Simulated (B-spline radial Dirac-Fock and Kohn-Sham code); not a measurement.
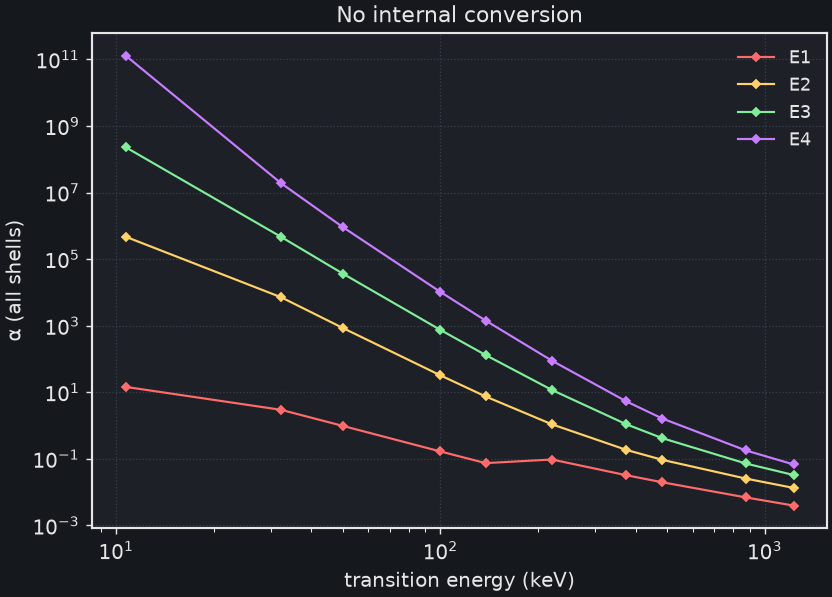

Total internal conversion coefficients against transition energy, at the marked points and joined by straight lines (also across edges). The total sums all shells and leaves out internal pair formation. Species: nobelium (Z = 102). Computed with a radial B-spline solver: a Dirac–Hartree–Slater potential of the neutral atom, no hole, surface-current nucleus.

Question: How do the multipoles rank at 32.3 keV?

Answer: E4 (1.90 × 10⁷), E3 (466000), E2 (7160), E1 (2.98).

Question: Above what energy does an E1 transition emit more photons than conversion electrons?

Answer: Between 32.3 and 50.0 keV, where α drops through 1.
